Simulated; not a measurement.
GdAg$_{2}$Si$_{2}$: single-point calculation

System: GdAg$_{2}$Si$_{2}$ (I4/mmm, 5 atoms in the cell).
Method: DFT PBE, scalar-relativistic, plane waves, PAW, spin-polarised.

The structure was built on a prototype by a generator; it need not be a known phase. Figures and captions count atoms from 1; the log counts them from 0 in places.

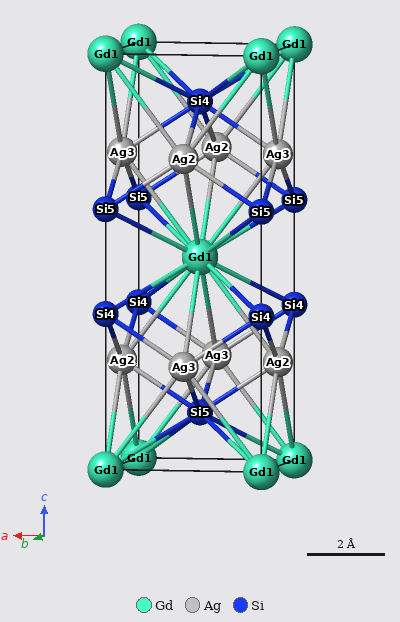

**Figure 1.** The structure (ball-and-stick view of the cell 2 times as large as that of the calculation, set on its symmetry axes, seen at an oblique angle; atoms are numbered from 1 in the order of the input). An atom can appear more than once, as a periodic image.

Summary

| quantity | value |
| --- | --- |
| outcome | converged |
| space group (tolerance 0.01 Å) | I4/mmm (139) |
| electrons treated | 64 |
| free energy | −25786.3485 eV |
| Fermi energy | 14.261 eV |
| gap on the k-point mesh | none (metallic) |
| net moment of the cell | 7.01 μB |
| integrated absolute moment | 7.17 μB |
| pressure | 4.46 GPa |
| largest force (length of the vector) | 2.780 eV/Å |
| hardware | 8 threads of Intel Xeon @ 2.50GHz (Skylake/Cascade Lake), 32 GiB of memory available, shared host |
| wall time | 8.6 s (CPU time 56 s) |
| peak memory | 0.73 GiB |

Remarks

The electronic state found may not be the lowest one.

Input
```yaml
crystal:
  lattice:
    - [-2.07202075, 2.07202075, 5.42623255]
    - [2.07202075, -2.07202075, 5.42623255]
    - [2.07202075, 2.07202075, -5.42623255]
  atoms:
    - { symbol: Gd, position: [0.0, 0.0, 0.0], spin: 7.0 }
    - { symbol: Ag, position: [0.75, 0.25, 0.5] }
    - { symbol: Ag, position: [0.25, 0.75, 0.5] }
    - { symbol: Si, position: [0.374, 0.374, 0.0] }
    - { symbol: Si, position: [0.626, 0.626, 0.0] }
basis:
  ecutwfc: 420
kpoints:
  mp_grid: { grid: [6, 6, 6] }
hamiltonian:
  xc: pbe
scf:
  occupations: { method: gaussian, width: 0.1 }
  lower_state_search: "off"
output:
  forces: true
  stress: true
  eigenvalues: true
  populations: true
  hubbard: { sites: [{ species: Gd, l: f }] }
magnetization:
  spin_polarized: true
```

Run as:
```bash
dft run input.yaml --threads 8 --pin off --max-ram 14336MiB --backend cpu --events-out ev --progress --plain --runs-dir out
```

Log
```
basis.fft_grid_basis auto: the FFT boxes are laid along the combinations [[1, 0, 1], [0, 1, 1], [0, 0, 1]] of the cell's own vectors, 4.144, 4.144 and 6.167 Å long. The dense box has 30×30×45 points. Along the cell's own vectors, as sized, it would have 45×45×45, 2.25 times as many. Of the 16 symmetry operations that the crystal satisfies within crystal.symmetry.tolerance (time reversal apart; of a slab, those that keep its plane) the dense box along the cell's own vectors carries 16, and the one as laid loses 12 of those. basis.fft_grid_basis: typed keeps the cell's own vectors: state it where this run's energies or levels are differenced outside the engine with another run's, or held beside a run that keeps those vectors.
Gd: projections on atomic orbitals take those of the free atom [Kr 4d10] 4f7 5s2 5p6 5d1 6s2, of charge +0.00 (hamiltonian.pseudopotentials.projection_atoms); the dataset's partial waves leave at most 2.5e-4 of an orbital's norm unspanned inside its sphere
Engine: dft, x86_64-unknown-linux-gnu
Pseudopotentials: kind: paw
Pseudopotential: Gd, paw, valence charge 18, recommended cutoff 420 eV (normal), Gd.paw
Pseudopotential: Ag, paw, valence charge 19, recommended cutoff 420 eV (normal), Ag.paw
Pseudopotential: Si, paw, valence charge 4, recommended cutoff 420 eV (normal), Si.paw
Functional definition: PBE
  parameter kappa = 0.804
  parameter beta = 0.06672455060314922
  exchange = pbe_x(kappa = kappa, mu = beta*pi^2/3)
  correlation = pbe_c(beta = beta)
Crystal: 5 atoms, lattice volume = 93.185 Å³
Basis set: ecut = 420 eV, 1799 PW (Γ), FFT grids on a1+a3, a2+a3, a3, exchange–correlation on 60×60×90 points (8 copies of the dense FFT grid, shifted against one another)
Bands: 43, of which v1, the nominal top of the filled ones, is band 32 counted from 1 (31 counted from 0)
Symmetry: 16 space group operations
Space group: I4/mmm (ITA 139), of the structure as read, at distance tolerance 4.5e-5 Å
Magnetic group: BNS 139.531 (UNI 1191), of the structure as read, at distance tolerance 4.5e-5 Å
k-points: 30 of 216
Non-local potential: Gd, projectors of the file, l = 0: 3, l = 1: 2, l = 2: 2, l = 3: 3
Non-local potential: Ag, projectors of the file, l = 0: 3, l = 1: 2, l = 2: 2, l = 3: 1
Non-local potential: Si, projectors of the file, l = 0: 2, l = 1: 2, l = 2: 2
PAW form: soft (Blöchl's): semilocal exchange-correlation on the pseudo side does not see the compensation charge
PAW one-centre angular grid: Gd, 590 points (default); XC on 64 Gauss nodes
PAW one-centre angular grid: Ag, 590 points (default); XC on 64 Gauss nodes
PAW one-centre angular grid: Si, 110 points (default); XC on 64 Gauss nodes
Initial density: superposition of atomic densities (chi_scale 0.1, normalization cell, long waves kept (reshape's long-wave potential 0.00 eV rms))
Starting moments: Σ|m| = 7 μB on 1 of 5 sites
Initial wavefunctions: pseudopotential atomic-orbital guess
Functional: x = pbe(κ = 0.804, μ = 0.2195149727645171), c = pbe(β = 0.06672455060314922)
SCF iter   1: F=—  HF=-25798.712231 eV  |F-HF|=—  |Δ(HF+E_count)|=         —  Δρ=4.70e-1 (↑2.16e-1 ↓4.70e-1)  dr2=5.92e2  dr2_m=2.22e1  M=0.911 μB ∫|m|=1.068 μB  β_m=0.03  ethr=3.10e-3  ⟨swp⟩=6.3  Hψ=9702  notcnv=0
Mixer restart at iter 1: flushing history
preconditioner: auto → Kerker (q_TF=auto, 2.563 Å⁻¹)  [metal: Δε(μ)=0.010 eV  Ē_g=8.325 eV  σ=0.100 eV  W_gap=0.06  n_scr=32 (ndim 8)  ℏωp=26.1 eV  f_vac=0.000  D(μ)=9.38/eV (n_scr^D=110)]
spin=Collinear: Kerker preconditioning applied to the charge; magnetization (m = ρ↑ − ρ↓) channel mixes plain (no charge-response kernel on spin).
SCF iter   2: F=—  HF=-25790.304670 eV  |F-HF|=—  |Δ(HF+E_count)|=    8.41e0  Δρ=1.61e-1 (↑1.61e-1 ↓1.14e-1)  dr2=7.49e1  dr2_m=7.67e0  M=5.956 μB ∫|m|=6.123 μB  β_m=0.15  ethr=3.10e-3  ⟨swp⟩=3.0  Hψ=5090  notcnv=0  defer=226
Mixer restart at iter 2: flushing history
SCF iter   3: F=—  HF=-25787.824545 eV  |F-HF|=—  |Δ(HF+E_count)|=    2.48e0  Δρ=1.80e-1 (↑1.16e-1 ↓1.80e-1)  dr2=1.57e1  dr2_m=1.70e1  M=7.299 μB ∫|m|=7.584 μB  β_m=0.30  ethr=3.10e-3  ⟨swp⟩=3.5  Hψ=5261  notcnv=0  defer=148
Mixer restart at iter 3: flushing history
SCF iter   4: F=—  HF=-25786.280802 eV  |F-HF|=—  |Δ(HF+E_count)|=    1.54e0  Δρ=1.33e-1 (↑8.52e-2 ↓1.33e-1)  dr2=1.11e1  dr2_m=9.07e0  M=7.203 μB ∫|m|=7.493 μB  β_m=0.56  ethr=3.10e-3  ⟨swp⟩=2.3  Hψ=4927  notcnv=0  defer=196
Mixer restart at iter 4: flushing history
SCF iter   5: F=—  HF=-25784.317099 eV  |F-HF|=—  |Δ(HF+E_count)|=    1.96e0  Δρ=5.92e-2 (↑4.25e-2 ↓5.92e-2)  dr2=6.41e0  dr2_m=1.63e0  M=6.942 μB ∫|m|=7.201 μB  β_m=1.00  ethr=3.10e-3  ⟨swp⟩=2.6  Hψ=4512  notcnv=0  defer=225
SCF iter   6: F=—  HF=-25783.764969 eV  |F-HF|=—  |Δ(HF+E_count)|=   5.52e-1  Δρ=3.00e-2 (↑1.21e-2 ↓3.00e-2)  dr2=1.60e0  dr2_m=1.09e-1  M=7.051 μB ∫|m|=7.273 μB  β_m=0.30  ethr=3.10e-3  ⟨swp⟩=2.8  Hψ=4836  notcnv=0  defer=168
Mixer restart at iter 6: flushing history
spin-set hold released at iteration 6 (site moments contracting): the magnetisation degrees of freedom join the quasi-Newton model from the next iteration; the mixer history was flushed
SCF iter   7: F=—  HF=-25785.089128 eV  |F-HF|=—  |Δ(HF+E_count)|=    1.32e0  Δρ=8.62e-3 (↑8.32e-3 ↓8.62e-3)  dr2=7.40e-1  dr2_m=3.19e-3  M=6.899 μB ∫|m|=7.062 μB  β_m=0.53  ethr=2.49e-3  ⟨swp⟩=2.5  Hψ=4626  notcnv=0  defer=229
SCF iter   8: F=—  HF=-25786.988172 eV  |F-HF|=—  |Δ(HF+E_count)|=    1.90e0  Δρ=2.84e-2 (↑1.62e-2 ↓2.84e-2)  dr2=1.73e0  dr2_m=3.94e-2  M=7.027 μB ∫|m|=7.234 μB  β_m=0.45  ethr=1.16e-3  ⟨swp⟩=3.9  Hψ=6275  notcnv=0  defer=143
SCF iter   9: F=—  HF=-25786.440048 eV  |F-HF|=—  |Δ(HF+E_count)|=   5.48e-1  Δρ=1.76e-2 (↑2.76e-3 ↓1.76e-2)  dr2=3.72e-1  dr2_m=5.72e-2  M=7.027 μB ∫|m|=7.235 μB  β_m=0.48  ethr=1.16e-3  ⟨swp⟩=3.4  Hψ=5390  notcnv=0  defer=156
SCF iter  10: F=—  HF=-25786.397564 eV  |F-HF|=—  |Δ(HF+E_count)|=   4.25e-2  Δρ=1.30e-2 (↑1.83e-3 ↓1.30e-2)  dr2=2.06e-1  dr2_m=3.19e-2  M=7.024 μB ∫|m|=7.223 μB  β_m=0.74  ethr=5.81e-4  ⟨swp⟩=1.5  Hψ=3049  notcnv=0  defer=156
SCF iter  11: F=—  HF=-25786.353939 eV  |F-HF|=—  |Δ(HF+E_count)|=   4.36e-2  Δρ=6.06e-3 (↑1.09e-3 ↓6.06e-3)  dr2=4.32e-2  dr2_m=6.01e-3  M=6.993 μB ∫|m|=7.129 μB  β_m=0.87  ethr=3.21e-4  ⟨swp⟩=2.7  Hψ=4538  notcnv=0  defer=156
SCF iter  12: F=—  HF=-25786.349607 eV  |F-HF|=—  |Δ(HF+E_count)|=   4.33e-3  Δρ=2.88e-3 (↑4.27e-4 ↓2.88e-3)  dr2=9.85e-3  dr2_m=1.56e-3  M=7.005 μB ∫|m|=7.151 μB  β_m=0.94  ethr=6.74e-5  ⟨swp⟩=2.0  Hψ=3249  notcnv=0  defer=160
SCF iter  13: F=—  HF=-25786.349052 eV  |F-HF|=—  |Δ(HF+E_count)|=   5.55e-4  Δρ=1.77e-3 (↑2.92e-4 ↓1.77e-3)  dr2=3.26e-3  dr2_m=6.56e-4  M=7.006 μB ∫|m|=7.156 μB  β_m=0.79  ethr=1.54e-5  ⟨swp⟩=1.0  Hψ=2415  notcnv=0  defer=160
SCF iter  14: F=—  HF=-25786.348742 eV  |F-HF|=—  |Δ(HF+E_count)|=   3.10e-4  Δρ=1.17e-3 (↑8.24e-5 ↓1.17e-3)  dr2=1.43e-3  dr2_m=3.18e-4  M=7.007 μB ∫|m|=7.158 μB  β_m=0.67  ethr=5.09e-6  ⟨swp⟩=1.0  Hψ=2415  notcnv=0  defer=160
SCF iter  15: F=—  HF=-25786.348646 eV  |F-HF|=—  |Δ(HF+E_count)|=   9.57e-5  Δρ=8.42e-4 (↑8.91e-5 ↓8.42e-4)  dr2=7.88e-4  dr2_m=1.29e-4  M=7.011 μB ∫|m|=7.169 μB  β_m=0.58  ethr=2.23e-6  ⟨swp⟩=2.0  Hψ=3930  notcnv=0  defer=160
SCF iter  16: F=—  HF=-25786.348538 eV  |F-HF|=—  |Δ(HF+E_count)|=   1.08e-4  Δρ=2.72e-4 (↑3.53e-5 ↓2.72e-4)  dr2=8.41e-5  dr2_m=1.29e-5  M=7.010 μB ∫|m|=7.166 μB  β_m=0.54  ethr=1.23e-6  ⟨swp⟩=1.5  Hψ=2598  notcnv=0  defer=160
SCF iter  17: F=—  HF=-25786.348508 eV  |F-HF|=—  |Δ(HF+E_count)|=   3.00e-5  Δρ=4.83e-5 (↑1.02e-5 ↓4.83e-5)  dr2=2.91e-6  dr2_m=3.62e-7  M=7.009 μB ∫|m|=7.165 μB  β_m=0.77  ethr=1.31e-7  ⟨swp⟩=1.6  Hψ=2761  notcnv=0  defer=160
iter 18 met the thresholds in force, and the SCF goes on: an eigenvalue changes by 0.96 meV, over its tolerance of 0.50 meV (output.eigenvalues, Limitations)
SCF iter  18: F=-25786.348508 eV  HF=-25786.348508 eV  |F-HF|=2.39e-8  |Δ(HF+E_count)|=   3.59e-7  Δρ=5.39e-6 (↑2.43e-6 ↓5.39e-6)  dr2=4.18e-8  dr2_m=4.56e-9  M=7.009 μB ∫|m|=7.165 μB  β_m=0.88  ethr=1.56e-10  ⟨swp⟩=11.4  Hψ=12845  notcnv=0
iter 19 met the thresholds in force, and the SCF goes on: an eigenvalue changes by 0.56 meV, over its tolerance of 0.50 meV (output.eigenvalues, Limitations)
SCF iter  19: F=-25786.348508 eV  HF=-25786.348508 eV  |F-HF|=7.69e-9  |Δ(HF+E_count)|=   1.28e-9  Δρ=2.52e-6 (↑6.12e-7 ↓2.52e-6)  dr2=8.73e-9  dr2_m=1.29e-9  M=7.009 μB ∫|m|=7.164 μB  β_m=1.00  ethr=6.54e-11  ⟨swp⟩=2.0  Hψ=6684  notcnv=0
Mixer restart at iter 19: flushing history
SCF iter  20: F=-25786.348507 eV  HF=-25786.348508 eV  |F-HF|=2.49e-7  |Δ(HF+E_count)|=   3.57e-8  Δρ=9.81e-6 (↑2.75e-6 ↓9.81e-6)  dr2=2.09e-7  dr2_m=1.11e-8  M=7.009 μB ∫|m|=7.164 μB  β_m=1.00  ethr=1.36e-11  ⟨swp⟩=2.3  Hψ=3874  notcnv=0  κ⁻¹=1.0e0(r=1)
SCF iter  21: F=-25786.348508 eV  HF=-25786.348508 eV  |F-HF|=8.13e-9  |Δ(HF+E_count)|=   3.53e-8  Δρ=1.48e-6 (↑5.99e-7 ↓1.48e-6)  dr2=7.82e-9  dr2_m=2.56e-10  M=7.009 μB ∫|m|=7.164 μB  ethr=1.36e-11  ⟨swp⟩=1.9  Hψ=7208  notcnv=0
SCF 1 converged in 21 iterations: F = -25786.348508 eV  dr2 = 7.82e-9
  greatest PAW one-centre occupation: 1.001 electrons in one spin orbital (limit 2), on the Ag atom at site 2 (counted from 0), in its partial waves of l = 0
```

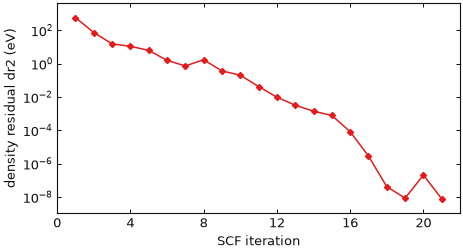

**Figure 2.** Convergence of the self-consistent field: density residual dr2 against the SCF iteration. The residual falls unevenly and jumps up by a factor of two or more 2 times on the way down.

```
SCF converged after 21 iterations
an eigenvalue changed by more than its tolerance at an iteration that met the thresholds in force, so the SCF went on 2 times, its first undamped step at iteration 19: the last check found none over its tolerance
Magnetization: 7.0092 μB (35.5046 up, 28.4954 down)
Absolute magnetization: 7.1677 μB (∫|ρ↑−ρ↓|, with the PAW one-centre terms)
Spin contamination: 0.0392 ħ² per cell (⟨S²⟩ above its minimum at these occupations)
Per-site moments (μB) at R_I (Å): [(6.975971166549108, 1.3338716578300025), (-0.004470771143432063, 1.0191499972770928), (-0.004470771143432094, 1.0191499972770928), (-0.019558437492268564, 1.0191499972770928), (-0.019558437492268235, 1.0191499972770928)]
Free energy (F): -25786.348508 eV
Harris-Foulkes:  -25786.348508 eV  (|F-HF|=8.13e-9)
Internal energy: -25786.344372 eV  (E = F + TS)
E sigma→0 (E₀):  -25786.346440 eV
Entropy (-TS):   -0.004136 eV (-0.827 meV/atom)
Fermi energy:    14.260623 eV
--- Per-component energies (eV) ---
  E_band       = -562.671672
  E_kinetic    = 1538.061912
  E_local      = -8180.869961  (includes V_loc(G=0)·N_el)
  E_nonlocal   = 496.432893
  E_hartree    = 3664.616136
  E_xc         = -716.898069
  E_vxc        = -821.254202  (∫ρ·V_xc dr)
  E_paw        = -15274.649926  (= ΣΔE_a)
  E_vpaw       = -924.272354  (= ΣTr[D̂ρ^β])
  E_aug_tail   = 0.000641  (compensation charges beyond the density's cutoff)
  E_ewald      = -7313.037998
  E_smearing   = -0.004136  (= −TS)
  E_closure    = 0.000000  (closes the sum)
  Σ components = -25786.348508   (vs F -25786.348508, Δ=0.00e0)
--- Forces (eV/Å), atoms counted from 1 ---
  atom   1  Gd    -0.00000000     0.00000000     0.00000000
  atom   2  Ag     0.00000000    -0.00000000     0.00000000
  atom   3  Ag     0.00000000    -0.00000000     0.00000000
  atom   4  Si     0.00000000     0.00000000     2.77992755
  atom   5  Si    -0.00000000    -0.00000000    -2.77992755
  max |Σ_I F_I| component: 2.43e-17 eV/Å
--- Stress (GPa, compression-positive) ---
        7.739627       0.000000      -0.000000
        0.000000       7.739627       0.000000
        0.000000      -0.000000      -2.104520
  P = ⅓ Tr σ = 4.4582 GPa (44.582 kbar)
--- Band table (eV; the first three rows and the last of 60) ---
  k-point 0 ↑: bands = ["-79.0145", "-79.0052", "-42.5152", "-42.5152", "-42.4598", "-42.4479", "-42.4479", "-42.4465", "-30.9495", "-8.4303", "-8.3021", "-8.3021", "3.5034", "5.4550", "7.1360", "7.3444", "7.5937", "7.5937", "8.8230", "8.8230", "8.9935", "9.2877", "9.3547", "9.6054", "9.6054", "9.6301", "9.6344", "9.6344", "9.6944", "9.6970", "10.1583", "10.5138", "12.4662", "12.4662", "13.6051", "15.5127", "15.5127", "16.7068", "16.8630", "17.3793", "17.9869", "18.1706", "18.5579"]
  k-point 1 ↑: bands = ["-79.0133", "-79.0063", "-42.5171", "-42.4970", "-42.4667", "-42.4581", "-42.4481", "-42.4464", "-30.9479", "-8.4247", "-8.3289", "-8.3245", "3.9403", "5.6066", "7.2480", "7.5207", "7.7172", "7.8489", "8.2055", "8.7892", "8.8907", "9.1170", "9.3547", "9.5560", "9.5626", "9.6160", "9.6244", "9.6288", "9.6301", "9.6817", "10.0476", "10.5962", "12.0654", "12.3505", "13.0491", "13.6246", "16.5710", "16.8551", "16.8801", "17.5949", "18.1997", "19.0908", "19.3293"]
  k-point 2 ↑: bands = ["-79.0110", "-79.0087", "-42.5208", "-42.5041", "-42.4603", "-42.4547", "-42.4514", "-42.4434", "-30.9448", "-8.4138", "-8.3746", "-8.3691", "4.7714", "5.8571", "7.1192", "7.7918", "7.9591", "8.0107", "8.3725", "8.5711", "8.6591", "8.8111", "9.0431", "9.5459", "9.5836", "9.6102", "9.6113", "9.6128", "9.6287", "9.6605", "10.1399", "10.2572", "11.7409", "11.9144", "12.3207", "12.9125", "16.5483", "16.5891", "16.9165", "17.8763", "17.9001", "18.1428", "18.2708"]
  k-point 29 ↓: bands = ["-79.0163", "-79.0069", "-42.5180", "-42.5180", "-42.4600", "-42.4507", "-42.4507", "-42.4467", "-27.8803", "-6.2257", "-6.0498", "-6.0498", "4.3761", "4.6392", "7.1870", "7.3464", "7.5541", "7.5541", "8.0463", "8.7839", "8.7839", "8.9322", "9.3527", "10.1562", "12.6526", "12.6526", "13.5698", "14.3489", "14.5742", "14.6566", "14.7294", "14.7294", "14.7841", "14.9542", "14.9542", "16.0708", "16.3108", "16.3108", "16.7484", "17.3743", "18.6901", "19.0804", "19.0804"]
--- Löwdin populations: 5 sites ---
  site symbol       q [e]    m [muB]
     0     Gd     17.7824     7.1089
     1     Ag     18.2974    -0.0059
     2     Ag     18.2974    -0.0059
     3     Si      4.6052    -0.0428
     4     Si      4.6052    -0.0428
  spilling = 0.006444 (of n_electrons = 64.000000)
--- Occupation matrices: 1 shell (Löwdin-built; ε = 2.00e-2, provisional) ---
  Gd0 f_4F: site group D4h (4/mmm)
  Gd0 f_4F up     Tr n = 6.9951  λ = 0.998 0.999 0.999 0.999 1.000 1.000 1.000  [7× z3 0.14 Eu(0.57)]
  Gd0 f_4F dn     Tr n = 0.1501  λ = 0.009 0.009 0.017 0.024 0.024 0.033 0.035  [7× z3 0.14 Eu(0.57)]
  Tr n, λ and their labels are of the run-group-symmetrised matrices; stabiliser: 16 of 32 elements of G0×{1,Θ} (closed), max defect 2.8e-15 at τ = 4.2e-3
```

File populations.tsv
```
# site	symbol	l	j	q_up	q_dn
# orbitals = lowdin
# n_electrons = 64.000000
# spilling = 0.006444
# projection_atom_Gd: [Kr 4d10] 4f7 5s2 5p6 5d1 6s2
0	Gd	0_5S	-	0.988569	0.990926
0	Gd	0_6S	-	0.224743	0.209311
0	Gd	1_5P	-	2.995086	2.991214
0	Gd	2_5D	-	1.242101	0.995198
0	Gd	3_4F	-	6.995123	0.150085
1	Ag	0_4S	-	0.987506	0.987470
1	Ag	0_5S	-	0.323310	0.327580
1	Ag	1_4P	-	2.995873	2.995812
1	Ag	2_4D	-	4.839056	4.840778
2	Ag	0_4S	-	0.987506	0.987470
2	Ag	0_5S	-	0.323310	0.327580
2	Ag	1_4P	-	2.995873	2.995812
2	Ag	2_4D	-	4.839056	4.840778
3	Si	0_3S	-	0.692642	0.701745
3	Si	1_3P	-	1.588557	1.622301
4	Si	0_3S	-	0.692642	0.701745
4	Si	1_3P	-	1.588557	1.622301
```

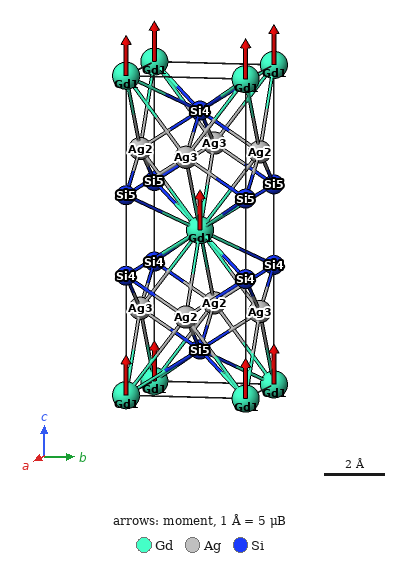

**Figure 3.** Magnetic moments of the sites as red arrows (ball-and-stick view of the cell 2 times as large as that of the calculation, set on its symmetry axes, seen slightly off an axis; atoms are numbered from 1 in the order of the input); small moments hardly show. The run is collinear, so the axis drawn is arbitrary. Site moments: Gd1 (6.98 μB). They are counted near the atoms and needn't add up to the moment of the cell.

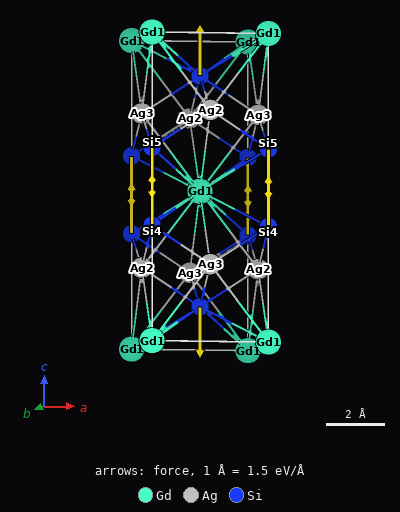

**Figure 4.** Forces on the atoms as yellow arrows (ball-and-stick view of the cell 2 times as large as that of the calculation, set on its symmetry axes, seen at an oblique angle; atoms are numbered from 1 in the order of the input). The largest act on Si4, Si5 (2.78 eV/Å). The geometry is not a stationary point of this energy.
